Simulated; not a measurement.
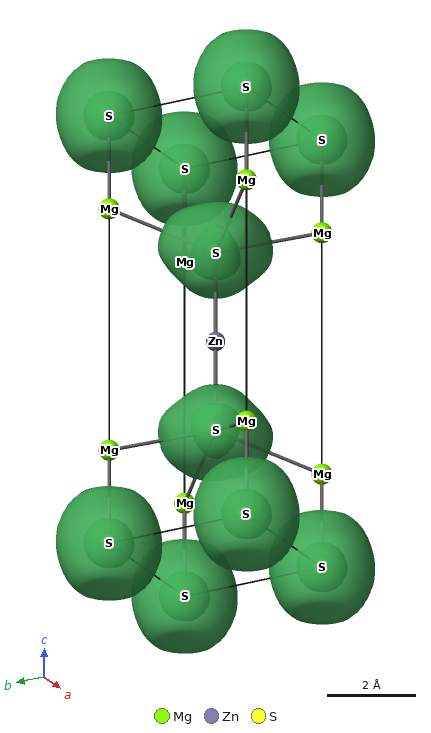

Mg2ZnS3. Isosurface of the electron localisation function at 0.75 (green), seen at an oblique angle. Core shells and regions of very low density are left out. Sticks mark near contacts.

Space group P4/mmm; a structure generated by program, which may or may not match a known phase.

Computed with an electronic-structure code, DFT PBE, scalar-relativistic, plane waves, PAW.

Core electrons are frozen (PAW), and the valence fields are smoothed inside the atomic spheres.

```
Mg Zn S
1.0
     3.57226    0.00000    0.00000
     0.00000    3.57226    0.00000
     0.00000    0.00000   10.56546
Mg Zn S
2 1 3
Direct
  0.00000 0.00000 0.78225
  0.00000 0.00000 0.21775
  0.50000 0.50000 0.50000
  0.00000 0.00000 0.00000
  0.50000 0.50000 0.29202
  0.50000 0.50000 0.70798
```

> Where are the electrons localised?

The ELF exceeds this value in three regions wrapped around S (the valence shell of each), counted in one cell of 6 atoms. Regions shared between cells count once.

Values along some short contacts:
Zn–S (2.20 Å): the ELF peaks at about 0.85 in the valence shell of S, 0.8 Å from its nucleus, and is about 0.60 at the midpoint. Mg–S (2.30 Å): the ELF peaks at about 0.90 in the valence shell of S, 1.0 Å from its nucleus, and is about 0.75 at the midpoint.

Run time: the PBE cell relaxation behind this (6 atoms in its input) took 29 s of wall time on one thread of Intel Xeon 6975P-C (Granite Rapids), with a peak memory of 0.55 GiB. The command was `dft run input.yaml --threads 1 --pin off --max-ram 2560MiB --backend cpu --events-out ev --progress --plain --runs-dir out`. The host was shared, so the time is rough. The program was a development build.
